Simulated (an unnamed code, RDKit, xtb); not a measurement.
**Isomers of C4H10SSi, a sample narrowed down**

Which of a sample of isomers of C4H10SSi is the most stable in the gas at 298.15 K, and what are its properties? The sample is small against all isomers, and the most stable one of this formula need not be in it.

The funnel: GFN2-xTB relaxations, single points with a density functional, relaxations at PBE-D3(BJ)/def2-SVP, harmonic vibrations (at GFN2-xTB), and a last energy at a higher level. All values are calculated.

### Step 1. Candidates

Isomers were taken from a list of plausible structures; this is a sample, not all of them. That gives 14 candidates.

| label | SMILES | spin |
| --- | --- | --- |
| c048 | C[Si]1(C)CCS1 | singlet |
| c073 | S[SiH]1CCCC1 | singlet |
| c126 | [SiH3]C[C@@H]1CCS1 | singlet |
| c161 | S[C@@H]1CC[SiH2]C1 | singlet |
| c204 | C=CCCS[SiH3] | singlet |
| c412 | [SiH3]SCC1CC1 | singlet |
| c436 | C[C@@H]1C[SiH2]CS1 | singlet |
| c450 | C[Si@@H]1CCSC1 | singlet |
| c654 | CS[SiH]1CCC1 | singlet |
| c659 | C/C=C(\C)S[SiH3] | singlet |
| c693 | C=C[SiH2]CSC | singlet |
| c702 | CS[Si@@H]1C[C@H]1C | singlet |
| c896 | [SiH3]SC1CCC1 | singlet |
| c995 | CS[C@@H]1C[Si@H]1C | singlet |

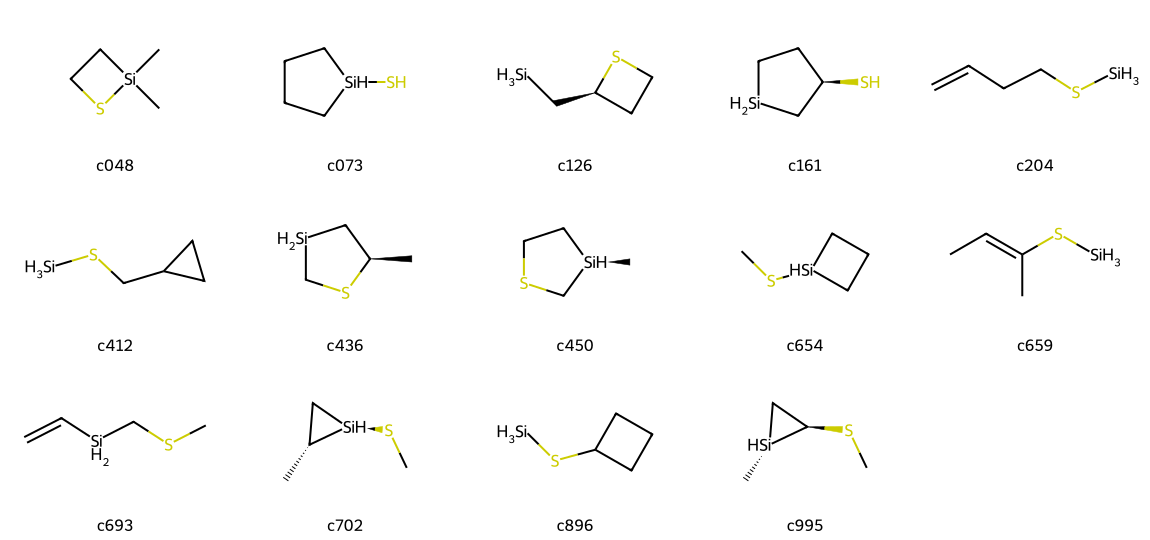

Structural formulas of the candidates.

Candidates are built by distance geometry, with a force field where one applies, in up to four conformers (letters a to d).

### Step 2. First filter: tight binding

All 38 starts are relaxed the same way. One of them, c073a (taken from a list of plausible isomers, embedded by distance geometry and MMFF94), in full:

The input, start.xyz:

```xyz
16
c073a
C      0.788118    -0.544209     0.106201
C      0.519746     1.000590     0.360916
C     -0.953356     1.204688     0.596746
C     -1.767825     0.476824    -0.494234
S     -0.305291    -1.295272    -2.884600
Si    -0.783942    -1.054245    -0.832683
H      0.191575    -0.082047    -3.046558
H     -1.368871    -2.354763    -0.248369
H      1.702760    -0.733178    -0.359180
H      0.803716    -1.034668     1.104978
H      1.149358     1.369146     1.186331
H      0.821651     1.525320    -0.531052
H     -1.198574     2.296545     0.597889
H     -1.194589     0.833497     1.606072
H     -2.753833     0.308658    -0.197162
H     -1.754595     1.106811    -1.413335
```

Launch:

```bash
xtb start.xyz --gfn 2 --opt
```

Output, shortened:

```text
* xtb version 6.7.1
[...]
          :  # basis functions                  46          :
[...]
          :  # electrons                        36          :
[...]
          :  Hamiltonian                  GFN2-xTB          :
[...]
          :  net charge                          0          :
          :  unpaired electrons                  0          :
[...]
   *** convergence criteria satisfied after 13 iterations ***
[...]
   *** GEOMETRY OPTIMIZATION CONVERGED AFTER 12 ITERATIONS ***
[...]
   *** convergence criteria satisfied after 3 iterations ***
[...]
         ::                     SUMMARY                     ::
         :::::::::::::::::::::::::::::::::::::::::::::::::::::
         :: total energy             -18.659925762846 Eh    ::
         :: gradient norm              0.000332492157 Eh/a0 ::
         :: HOMO-LUMO gap              4.975494105194 eV    ::
         ::.................................................::
         :: SCC energy               -18.884351977277 Eh    ::
         :: -> isotropic ES            0.025953806980 Eh    ::
         :: -> anisotropic ES          0.001937464850 Eh    ::
         :: -> anisotropic XC          0.008187613274 Eh    ::
         :: -> dispersion             -0.011915803313 Eh    ::
         :: repulsion energy           0.224426214431 Eh    ::
         :: add. restraining           0.000000000000 Eh    ::
         :: total charge               0.000000000000 e     ::
         :::::::::::::::::::::::::::::::::::::::::::::::::::::
[...]
        18        2.0000           -0.3759627             -10.2305 (HOMO)
        19                         -0.1931166              -5.2550 (LUMO)
[...]
     #   Z          covCN         q      C6AA      α(0)
     1   6          3.703    -0.155    23.665     6.956
     2   6          3.864    -0.059    21.589     6.608
     3   6          3.871    -0.060    21.608     6.610
     4   6          3.704    -0.155    23.670     6.956
     5  16          1.797    -0.409   159.143    21.233
     6  14          3.669     0.521    96.853    18.860
     7   1          0.923     0.172     1.255     1.752
     8   1          0.920    -0.064     4.463     3.304
     9   1          0.925     0.032     2.554     2.499
    10   1          0.925     0.023     2.684     2.562
    11   1          0.924     0.025     2.652     2.547
    12   1          0.924     0.023     2.693     2.566
    13   1          0.924     0.027     2.632     2.537
    14   1          0.924     0.018     2.762     2.599
[...]
     #   Z sym  total        # sym  WBO       # sym  WBO       # sym  WBO
 ---------------------------------------------------------------------------
     1   6      3.987 --     2      1.021    10      0.985     9      0.982
                             6      0.869
     2   6      3.997 --     1      1.021     3      1.017    12      0.983
                            11      0.977
     3   6      3.997 --     4      1.023     2      1.017    14      0.985
                            13      0.976
     4   6      3.987 --     3      1.023    15      0.984    16      0.977
                             6      0.872
     5  16      2.046 --     7      0.949     6      0.948
     6  14      3.592 --     5      0.948     4      0.872     8      0.872
                             1      0.869
     7   1      0.971 --     5      0.949
     8   1      0.996 --     6      0.872
[...]
molecular dipole:
                 x           y           z       tot (Debye)
 q only:       -0.008       0.278       0.499
   full:        0.065       0.731       0.958       3.067
molecular quadrupole (traceless):
[...]
          | TOTAL ENERGY              -18.659925762846 Eh   |
          | GRADIENT NORM               0.000332492157 Eh/α |
          | HOMO-LUMO GAP               4.975494105194 eV   |
           -------------------------------------------------
[...]
```

### Step 3. The minima found

38 of the 38 relaxations converged; 4 ended on a minimum already found. 34 distinct structures remain, the lowest 22 here:

| label | start | SMILES after | spin | energy (kcal/mol) |
| --- | --- | --- | --- | --- |
| c073a | drawn | S[SiH]1CCCC1 | singlet | 0.0 |
| c896b | drawn | [SiH3]SC1CCC1 | singlet | 5.3 |
| c896d | drawn | [SiH3]SC1CCC1 | singlet | 5.4 |
| c896c | drawn | [SiH3]SC1CCC1 | singlet | 5.5 |
| c659a | drawn | C/C=C(\C)S[SiH3] | singlet | 11.2 |
| c412b | drawn | [SiH3]SCC1CC1 | singlet | 12.0 |
| c412c | drawn | [SiH3]SCC1CC1 | singlet | 12.2 |
| c412a | drawn | [SiH3]SCC1CC1 | singlet | 13.6 |
| c412d | drawn | [SiH3]SCC1CC1 | singlet | 14.5 |
| c161b | drawn | S[C@@H]1CC[SiH2]C1 | singlet | 17.3 |
| c161a | drawn | S[C@@H]1CC[SiH2]C1 | singlet | 17.8 |
| c204b | drawn | C=CCCS[SiH3] | singlet | 18.4 |
| c048a | drawn | C[Si]1(C)CCS1 | singlet | 18.4 |
| c436a | drawn | C[C@@H]1C[SiH2]CS1 | singlet | 18.5 |
| c204d | drawn | C=CCCS[SiH3] | singlet | 18.5 |
| c204c | drawn | C=CCCS[SiH3] | singlet | 18.9 |
| c204a | drawn | C=CCCS[SiH3] | singlet | 19.8 |
| c654a | drawn | CS[SiH]1CCC1 | singlet | 21.5 |
| c654b | drawn | CS[SiH]1CCC1 | singlet | 21.6 |
| c126a | drawn | [SiH3]C[C@@H]1CCS1 | singlet | 24.2 |
| c126c | drawn | [SiH3]C[C@@H]1CCS1 | singlet | 24.7 |
| c126d | drawn | [SiH3]C[C@@H]1CCS1 | singlet | 24.9 |

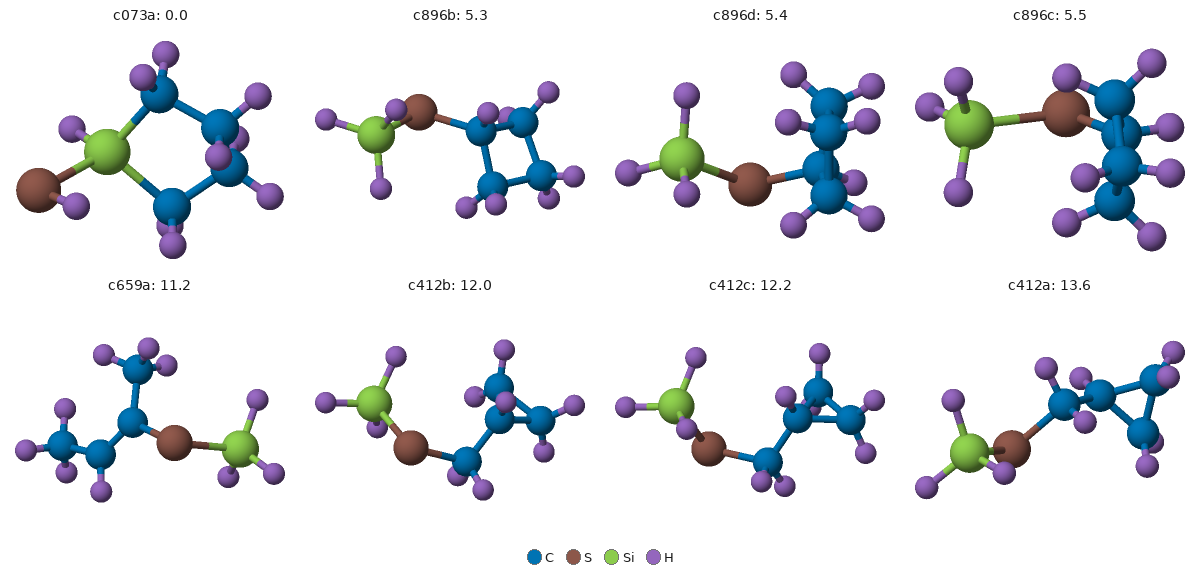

The 8 lowest minima that did not fall apart, with their GFN2-xTB energies in kcal/mol.

### Step 4. Screening with a density functional

A choice of the minima (the low ones first, few conformers of a pattern, up to a cap) and the lowest that fell apart get a single point at r2SCAN-D4/def2-SVP on the tight-binding geometry, and one at HF/STO-3G for comparison. The lowest singlets are also tried as triplets at the same geometry (label ending in t). Within 30 kcal/mol but not screened, among others: c896c, c412a, c412d, c204c, c204a, c126d, c450a, c450b. The first, c073a:

The input, input.yaml:

```yaml
crystal:
  periodic: [false, false, false]
  atoms:
    - {symbol: C, position_ang: [0.783260, -0.481818, 0.140193]}
    - {symbol: C, position_ang: [0.530632, 1.009184, 0.383767]}
    - {symbol: C, position_ang: [-0.961630, 1.204846, 0.641375]}
    - {symbol: C, position_ang: [-1.732831, 0.538270, -0.499067]}
    - {symbol: S, position_ang: [-0.384498, -1.452656, -2.912808]}
    - {symbol: Si, position_ang: [-0.756556, -1.065248, -0.822175]}
    - {symbol: H, position_ang: [0.211563, -0.298752, -3.175695]}
    - {symbol: H, position_ang: [-1.370523, -2.300613, -0.354268]}
    - {symbol: H, position_ang: [1.732684, -0.641990, -0.368100]}
    - {symbol: H, position_ang: [0.843943, -1.002018, 1.095795]}
    - {symbol: H, position_ang: [1.124963, 1.381318, 1.220158]}
    - {symbol: H, position_ang: [0.814450, 1.578344, -0.505065]}
    - {symbol: H, position_ang: [-1.209284, 2.264503, 0.725441]}
    - {symbol: H, position_ang: [-1.225015, 0.722144, 1.584835]}
    - {symbol: H, position_ang: [-2.773732, 0.379266, -0.226736]}
    - {symbol: H, position_ang: [-1.731380, 1.188919, -1.375690]}
basis:
  gaussian:
    orbitals: def2-SVP
scf:
  lower_state_search: "off"
hamiltonian:
  xc: {name: r2SCAN}
  dispersion: d4
```

Launch:

```bash
dft run input.yaml --threads 4 --pin off --max-ram 7830MiB --events-out events.jsonl --progress --plain --runs-dir runs
```

Output, shortened:

```text
Warning: RAYON_NUM_THREADS=4 ignored (pool sized by the plan → 4); use --threads N
Functional definition: r2SCAN
  name "r2SCAN"
[...]
1613 factors; their error is unknown
[...]
mean field -23012.31722143 eV, -845.6870595789 hartree, gradient 9.5e-6 eV, S^2 0.000000; 0 other end points of the search recorded, 0 dependent functions left out
reference -23012.31723263 eV, -845.6870599902 hartree; 32, 32 occupied and 110, 110 virtual orbitals, 1613 factors
Total energy: -23012.42866806 eV, -845.6911551667 hartree
Checks for a lower state left out: stability, starts, cluster_reference, orbital_swaps, neighbouring_geometries, increment
```

It took 1.9 s on 4 threads of Arm Neoverse V2, shared host; peak memory 0.19 GiB.

Relative energies in kcal/mol, each column from its lowest structure that stays in one piece:

| label | SMILES | spin | GFN2-xTB | HF/STO-3G | r2SCAN-D4/def2-SVP |
| --- | --- | --- | --- | --- | --- |
| c073a | S[SiH]1CCCC1 | singlet | 0.0 | 0.0 | 0.0 |
| c048a | C[Si]1(C)CCS1 | singlet | 18.4 | 3.5 | 2.0 |
| c436a | C[C@@H]1C[SiH2]CS1 | singlet | 18.5 | 15.4 | 23.1 |
| c654b | CS[SiH]1CCC1 | singlet | 21.6 | 23.6 | 23.2 |
| c654a | CS[SiH]1CCC1 | singlet | 21.5 | 23.8 | 24.1 |
| c161a | S[C@@H]1CC[SiH2]C1 | singlet | 17.8 | 21.2 | 25.2 |
| c161b | S[C@@H]1CC[SiH2]C1 | singlet | 17.3 | 22.8 | 25.5 |
| c659a | C/C=C(\C)S[SiH3] | singlet | 11.2 | 54.5 | 33.1 |
| c896b | [SiH3]SC1CCC1 | singlet | 5.3 | 37.2 | 38.5 |
| c204b | C=CCCS[SiH3] | singlet | 18.4 | 60.9 | 39.1 |
| c204d | C=CCCS[SiH3] | singlet | 18.5 | 61.6 | 39.2 |
| c412b | [SiH3]SCC1CC1 | singlet | 12.0 | 54.9 | 39.4 |
| c896d | [SiH3]SC1CCC1 | singlet | 5.4 | 39.4 | 40.0 |
| c412c | [SiH3]SCC1CC1 | singlet | 12.2 | 55.1 | 40.1 |
| c126a | [SiH3]C[C@@H]1CCS1 | singlet | 24.2 | 40.2 | 47.0 |
| c126c | [SiH3]C[C@@H]1CCS1 | singlet | 24.7 | 40.3 | 47.4 |
| c048at | C[Si]1(C)CCS1 | triplet | – | – | 122.4 |
| c436at | C[C@@H]1C[SiH2]CS1 | triplet | – | – | 135.1 |
| c073at | S[SiH]1CCCC1 | triplet | – | – | 136.3 |

Measured from c073a, GFN2-xTB misplaces c896d by 35 kcal/mol against r2SCAN-D4/def2-SVP, so minima dropped on its energies alone could hide the lowest isomer.

### Step 5. Refinement at PBE-D3(BJ)/def2-SVP

3 candidates are relaxed at PBE-D3(BJ)/def2-SVP (chosen among the lowest in one piece). The first, c073a:

Edit input.yaml of step 4 so:

```diff
@@ -20,8 +20,5 @@
 basis:
-  gaussian:
-    orbitals: def2-SVP
-scf:
-  lower_state_search: "off"
-hamiltonian:
-  xc: {name: r2SCAN}
-  dispersion: d4
+  gaussian: {orbitals: def2-SVP}
+scf: {lower_state_search: "off"}
+relax: {f_tol: 0.006}
+hamiltonian: {xc: {name: PBE}, dispersion: d3bj}
```

Launch:

```bash
dft run input.yaml --threads 4 --pin off --max-ram 7830MiB --events-out events.jsonl --progress --plain --runs-dir runs
```

Output, shortened:

```text
Warning: RAYON_NUM_THREADS=4 ignored (pool sized by the plan → 4); use --threads N
[...]
Functional definition: PBE
  name "PBE"
[...]
1613 factors; their error is unknown
[...]
mean field -23001.42706142 eV, -845.2868535798 hartree, gradient 7.5e-6 eV, S^2 0.000000; 0 other end points of the search recorded, 0 dependent functions left out
[...]
reference -23001.42709777 eV, -845.2868549158 hartree; 32, 32 occupied and 110, 110 virtual orbitals, 1613 factors
relax step   1: F+E_penalty+E_count = -23001.87703409 eV  Δ(F+E_penalty+E_count) = +0.000e0 eV  max|allowed force component| = 1.095e0 eV/Å  Δτ_max = 0.0000 Å  (19 SCF iters, accepted)
[...]
relax step   6: F+E_penalty+E_count = -23002.01439838 eV  Δ(F+E_penalty+E_count) = -2.929e-4 eV  max|allowed force component| = 9.137e-3 eV/Å  Δτ_max = 0.0120 Å  (21 SCF iters, accepted)
[...]
Atom 7 at    -1.347654    -2.343122    -0.377886 Å, force     0.000476     0.000026     0.000266 eV/Å
Atom 8 at     1.761445    -0.731480    -0.322815 Å, force    -0.000751     0.000108     0.000228 eV/Å
Atom 9 at     0.784628    -1.040054     1.139706 Å, force    -0.001053    -0.000330    -0.000275 eV/Å
Atom 10 at     1.163215     1.417626     1.212471 Å, force    -0.000009     0.000006     0.000192 eV/Å
Atom 11 at     0.852972     1.567054    -0.532869 Å, force    -0.000030     0.000599     0.000053 eV/Å
Atom 12 at    -1.198565     2.315209     0.688283 Å, force     0.000276    -0.000051     0.000138 eV/Å
Atom 13 at    -1.223149     0.799202     1.619137 Å, force     0.000115    -0.000027    -0.000255 eV/Å
Atom 14 at    -2.810638     0.313055    -0.201290 Å, force     0.000176    -0.000310    -0.000076 eV/Å
Atom 15 at    -1.787944     1.133096    -1.406365 Å, force     0.000435    -0.000054    -0.000460 eV/Å
Dipole moment:     0.063532     0.322172     0.248987 e Å
Checks for a lower state left out: stability, starts, cluster_reference, orbital_swaps, neighbouring_geometries, increment
```

It took 9.3 s on 4 threads of Arm Neoverse V2, shared host; peak memory 0.19 GiB.

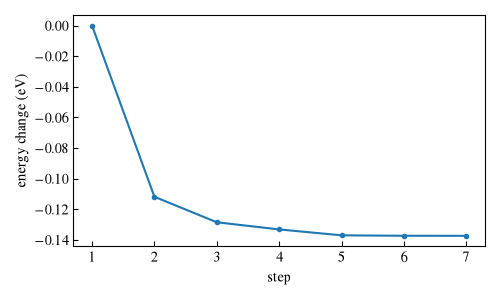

Energy along the run, all evaluated steps.

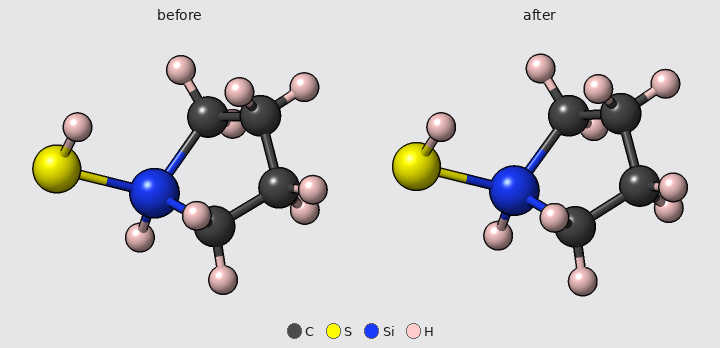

Before and after, at one scale.

After the run. Bond lengths: C1–C2 1.545 Å, C2–C3 1.543 Å, C3–C4 1.546 Å, C1–Si6 1.910 Å, C4–Si6 1.912 Å, S5–Si6 2.171 Å, S5–H7 1.364 Å, Si6–H8 1.504 Å, C1–H9 1.108 Å, C1–H10 1.112 Å, C2–H11 1.110 Å, C2–H12 1.114 Å, C3–H13 1.111 Å, C3–H14 1.113 Å, C4–H15 1.108 Å, C4–H16 1.112 Å. Some angles: C1–C2–C3 108.6°, C2–C1–Si6 103.3°, C2–C3–C4 108.9°, C3–C4–Si6 103.7°, C1–Si6–C4 95.3°, C1–Si6–S5 115.3°, C4–Si6–S5 114.4°, C1–C2–H11 112.2°, C1–C2–H12 109.5°, C3–C2–H11 111.4°.

### Step 6. Ranking at PBE-D3(BJ)/def2-SVP

| label | spin | r2SCAN-D4/def2-SVP (kcal/mol) | PBE-D3(BJ)/def2-SVP, relaxed (kcal/mol) | time |
| --- | --- | --- | --- | --- |
| c073a | singlet | 0.0 | 0.0 | 9.3 s |
| c048a | singlet | 2.0 | 1.5 | 7.8 s |
| c436a | singlet | 23.1 | 22.3 | 11 s |

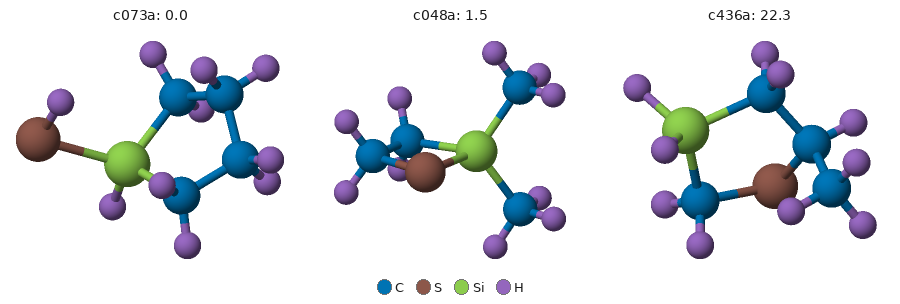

The relaxed structures, with energies at PBE-D3(BJ)/def2-SVP in kcal/mol.

### Step 7. Harmonic analysis of the finalists

The lowest few in one piece go on as finalists. In this search the thermal terms come from GFN2-xTB at its own nearest minimum. The first, c073a:

The input, start.xyz:

```xyz
16
c073a
C      0.794592    -0.501948     0.166302
C      0.550699     1.008187     0.381612
C     -0.955491     1.233177     0.630045
C     -1.758203     0.518421    -0.480686
S     -0.367676    -1.422829    -2.949594
Si    -0.730967    -1.052745    -0.841796
H      0.168782    -0.189151    -3.172296
H     -1.347654    -2.343122    -0.377886
H      1.761445    -0.731480    -0.322815
H      0.784628    -1.040054     1.139706
H      1.163215     1.417626     1.212471
H      0.852972     1.567054    -0.532869
H     -1.198565     2.315209     0.688283
H     -1.223149     0.799202     1.619137
H     -2.810638     0.313055    -0.201290
H     -1.787944     1.133096    -1.406365
```

Launch:

```bash
xtb start.xyz --gfn 2 --ohess tight
```

Output, shortened:

```text
* xtb version 6.7.1
[...]
          :  # basis functions                  46          :
[...]
          :  # electrons                        36          :
[...]
          :  Hamiltonian                  GFN2-xTB          :
[...]
          :  net charge                          0          :
          :  unpaired electrons                  0          :
[...]
   *** convergence criteria satisfied after 13 iterations ***
[...]
   *** GEOMETRY OPTIMIZATION CONVERGED AFTER 12 ITERATIONS ***
[...]
   *** convergence criteria satisfied after 3 iterations ***
[...]
         ::                     SUMMARY                     ::
         :::::::::::::::::::::::::::::::::::::::::::::::::::::
         :: total energy             -18.659928757089 Eh    ::
         :: gradient norm              0.000150973917 Eh/a0 ::
         :: HOMO-LUMO gap              4.976165185951 eV    ::
         ::.................................................::
         :: SCC energy               -18.884322775263 Eh    ::
         :: -> isotropic ES            0.025951969682 Eh    ::
         :: -> anisotropic ES          0.001932230943 Eh    ::
         :: -> anisotropic XC          0.008166576996 Eh    ::
         :: -> dispersion             -0.011907183190 Eh    ::
         :: repulsion energy           0.224394018174 Eh    ::
         :: add. restraining           0.000000000000 Eh    ::
         :: total charge               0.000000000000 e     ::
         :::::::::::::::::::::::::::::::::::::::::::::::::::::
[...]
        18        2.0000           -0.3760258             -10.2322 (HOMO)
        19                         -0.1931557              -5.2560 (LUMO)
[...]
molecular dipole:
                 x           y           z       tot (Debye)
 q only:       -0.003       0.281       0.495
   full:        0.071       0.736       0.953       3.066
molecular quadrupole (traceless):
[...]
          | TOTAL ENERGY              -18.659928757125 Eh   |
          | TOTAL ENTHALPY            -18.522536875366 Eh   |
          | TOTAL FREE ENERGY         -18.564168748625 Eh   |
          | GRADIENT NORM               0.000150828161 Eh/α |
[...]
```

### Step 8. Thermal terms of the finalists

As xtb prints them, at 298.15 K, with its own treatment of low modes:

| label | SMILES | spin | lowest mode (cm⁻¹) | zero-point (kcal/mol) | G − E (kcal/mol) |
| --- | --- | --- | --- | --- | --- |
| c073a | S[SiH]1CCCC1 | singlet | 71 | 80.6 | 60.1 |
| c048a | C[Si]1(C)CCS1 | singlet | 48 | 81.5 | 59.8 |
| c436a | C[C@@H]1C[SiH2]CS1 | singlet | 90 | 79.6 | 59.7 |

(Continued in part 2 of 2.)
